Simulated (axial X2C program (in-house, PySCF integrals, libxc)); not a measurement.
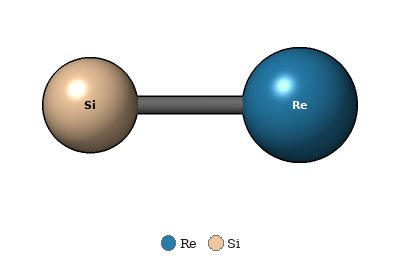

Fig. 1: The molecule at the reference distance of 2.207 Å.

**Relativistic diatomic calculation, with input and output: ReSi**

- system: ReSi, single determinant with M_S = 3/2 and |Λ| = 1 (not the lowest found).
- method: PBE0, spin-free X2C-1e, Re dyall-cv3z, Si dyall-v3z (cores contracted) (axial X2C program (in-house, PySCF integrals, libxc))

Log:
```
spin-free X2C-1e  PBE0
basis functions 231  fitting functions 1191  grid points 5083
iter        total energy     max residual
   1     -16983.481406089     2.49e-05
   2     -16983.481406101     1.10e-05
   3     -16983.481406104     1.25e-05
converged
one-electron -23806.66668070  Coulomb 6928.77198472  exact exchange -87.91460158  xc functional -269.43290214  nuclear repulsion 251.76079360
```

The points of the curve:

```
R (Å)    E (hartree)  dipole (D; origin at the first atom, positive when the second is positive)  highest filled (eV)  lowest empty (eV)
2.075  −16983.470020                                                                       −0.76                −5.16              −4.37
2.141  −16983.477857                                                                       −0.75                −5.11              −4.24
2.207  −16983.481406                                                                       −0.74                −5.06              −4.15
2.284  −16983.481669                                                                       −0.70                −5.01              −4.06
2.361  −16983.479160                                                                       −0.65                −4.95              −4.00
```

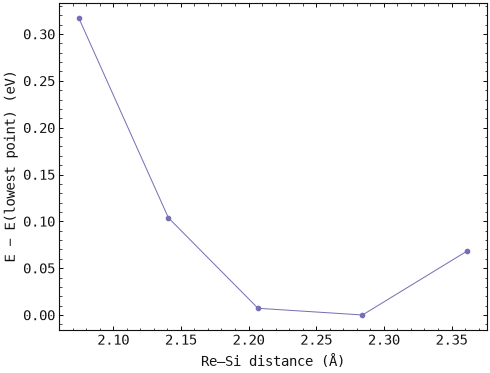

Fig. 2: Energy at 5 bond lengths, for one set of occupations held fixed; the line joins the points. A polynomial of degree 3 through 5 points gives rₑ = 2.251 Å, ωₑ = 411.8 cm⁻¹ and Bₑ = 0.1368 cm⁻¹. The minimum lies 2.08 eV below Re + Si, each computed as one determinant at the same level.

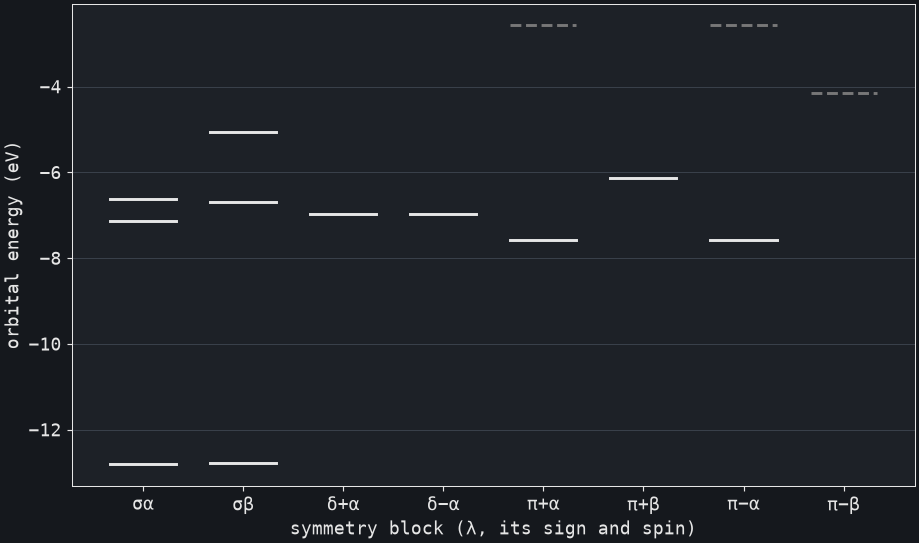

Fig. 3: Orbital energies near the frontier at 2.21 Å, filled (solid) and empty (dashed); a label such as π−α means λ = −1 and α spin. The highest filled orbital (σβ; 47 % Re s, 40 % Re d) lies at −5.06 eV, the lowest empty one (π−β; 50 % Si p, 40 % Re d) at −4.15 eV.

The input:
```
{"zs": [75, 14], "q": 0, "bas": ["dyall-cv3z", "dyall-v3z"], "levels": ["PBE0", "HF", "BHandHLYP"], "cc": true, "r0": 2.47, "thr": -2.0, "nmax": 90, "npts": 10, "nst": 2, "ntry": 6}
```

The line is the task of a batch: nuclear charges, charge, bases, the levels to run, a first guess of the distance and further settings. This report covers PBE0 without spin-orbit coupling. The log is that of the reference distance 2.207 Å, started from orbitals converged before.

Launched within a batch (the task file carries these settings):
```bash
python <driver script> task.json out
```

Results in brief:

```
                    quantity                                                                 value
                     outcome                                                             converged
              bond length rₑ                                                               2.251 Å
                          ωₑ                                                            411.8 cm⁻¹
       energy at the minimum                                                  −16983.48197 hartree
   depth below the fragments                                                               2.08 eV
largest ⟨S²⟩ along the curve                                                                  4.17
                    hardware  1 thread of Arm Neoverse V1, 24 GiB of memory available, shared host
                   wall time                                                                  13 s
                 peak memory                                                              0.76 GiB
```

Notes:

Limits: 5 of the 10 points asked for were kept.
